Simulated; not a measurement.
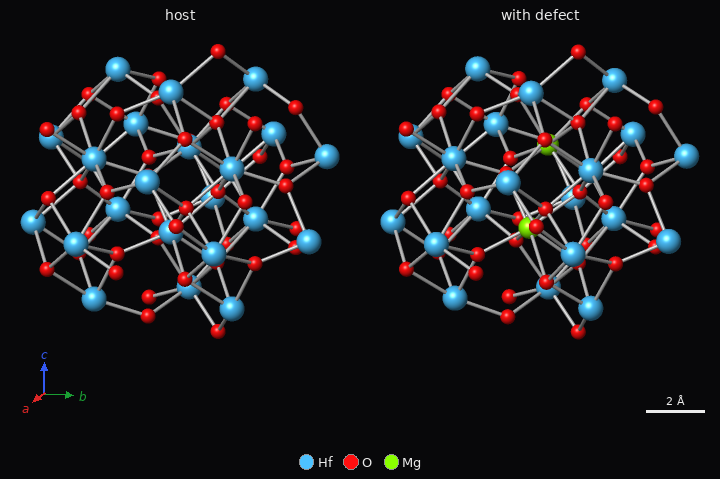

Left: perfect HfO$_{2}$. Right: the same region with a pair of point defects, after relaxing the atoms in a supercell of 96 sites. The picture is a ball-and-stick view of the atoms within 5.5 Å of one point, seen slightly off an axis.

All numbers below come from DFT, PBEsol, PAW, plane waves. Settings: plane-wave cutoff 420 eV; k-point mesh 1 × 1 × 1; mesh shifted by (0.25, 0.25, 0.25); no spin polarisation. Fermi-Dirac smearing of 0.01 eV. The axes drawn are those of the host's conventional cell.

What kind of defect was made?

Two hafnium atoms are replaced by magnesium, the two sites 3.4 Å apart.

The charge state of the cell is 0.

What does the relaxation do around it?

One site: in the host the Hf atom has 7 O at 2.04 to 2.22 Å; the Mg atom ends with 7 O at 2.03 to 2.40 Å. The other site: in the host the Hf atom has 7 O at 2.04 to 2.22 Å; the Mg atom ends with 6 O at 2.05 to 2.30 Å. Of the host's atoms, an oxygen atom moves furthest from its site, by 0.15 Å. The Mg atom itself moves 0.09 Å from where it was put. The Mg atom itself moves 0.17 Å from where it was put.

The PBEsol relaxation behind this (96 atoms in its input) took 10 s (wall time) on one NVIDIA GB200 GPU, with 8 threads of Arm Neoverse V2. Launch command: `dft run in.yaml --threads 8 --pin off --max-ram 118750MiB --runs-dir r --events-out ev --progress --plain --backend cuda --devices 0, --max-vram 170GiB`. The machine was shared, so the time is rough. The program was a development build.
